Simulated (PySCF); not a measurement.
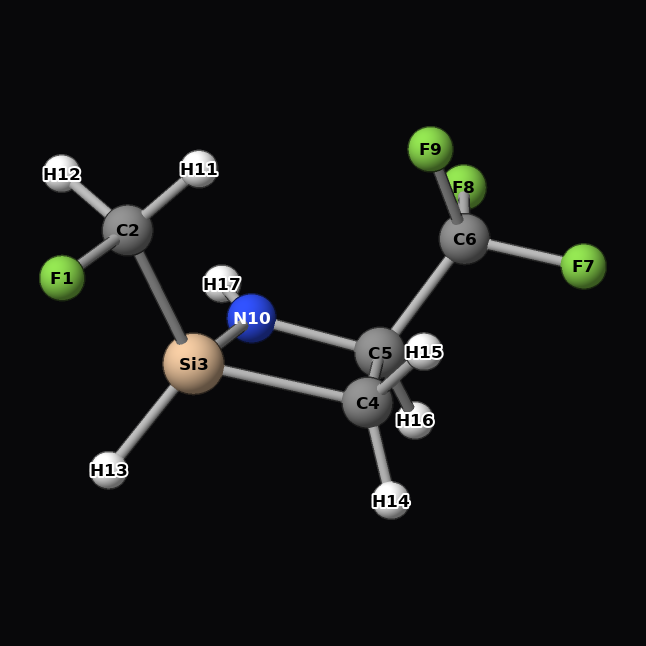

The questions are on isotropic NMR shieldings of the F atoms. Computed geometry: GFN2-xTB optimisation. No frequency run is at hand to confirm it as a minimum. Method: GIAO PBE0/pcSseg-1 NMR shielding, non-relativistic, gas phase (PySCF 2.14.0).

> Which F atom is the most shielded (lowest chemical shift)?

F1 (483.6 ppm).

> Which F atom is the least shielded (highest chemical shift)?

F8 (267.8 ppm).

> How wide is the range of F shifts?

215.8 ppm.

Give the isotropic NMR shieldings of the F atoms atom by atom.

```tsv
atom	σ (ppm)
F1	483.6
F7	268.5
F8	267.8
F9	280.6
```

The geometry is semi-empirical. Around Si such bond lengths and angles can be off by a tenth of an ångström or more and by several degrees, and values that hang on the shape move with them.

The PBE0/pcSseg-1 NMR shielding run behind this (17 atoms in its input) took 1.7 min of wall time on one thread of Intel Xeon at 2.5 GHz, with a peak memory of 0.94 GiB. The host was shared with other jobs, which can slow a run.
